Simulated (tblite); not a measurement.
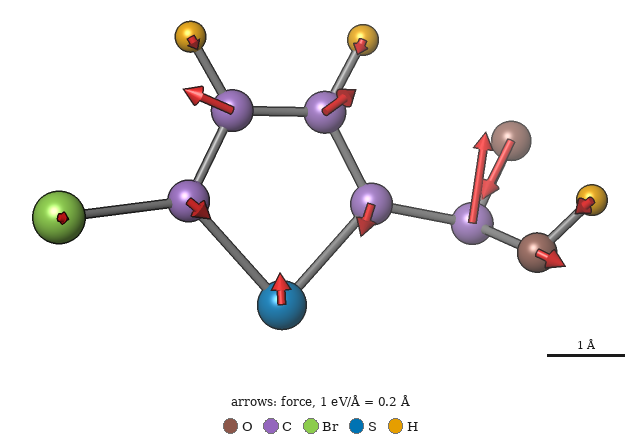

Starting geometry of C$_{5}$H$_{3}$BrO$_{2}$S (charge −1, multiplicity 2) with the computed forces as red arrows. Style: ball-and-stick. Shown at a tilt.

Computed with tblite 0.8.0, GFN2-xTB geometry optimisation, gas phase. 

Q: What follows when this structure is relaxed?

A: It isn't relaxed: the largest force vector, on a C atom, is 6.11 eV/Å. The final displacements have little in common with the starting forces (cosine between the two patterns 0.21). An H atom moves most after the best rigid fit: 1.33 Å. By element the largest moves are H 1.33 Å, S 0.77 Å, C 0.65 Å, O 0.63 Å, Br 0.54 Å. Among the contacts that change: C–O 1.377 → 1.239 Å, C–S 1.892 → 1.764 Å, C–C 1.478 → 1.398 Å, C–C 1.358 → 1.408 Å. Among the angles between lasting bonds that change: O–C–C 114.0° → 127.0°, O–C–C 105.9° → 114.3°, Br–C–S 127.2° → 119.0°. After 53 geometry steps the energy has fallen by 57.1 kcal/mol. The run took 0.45 s on 1 thread of Arm Neoverse V1, on a shared host.
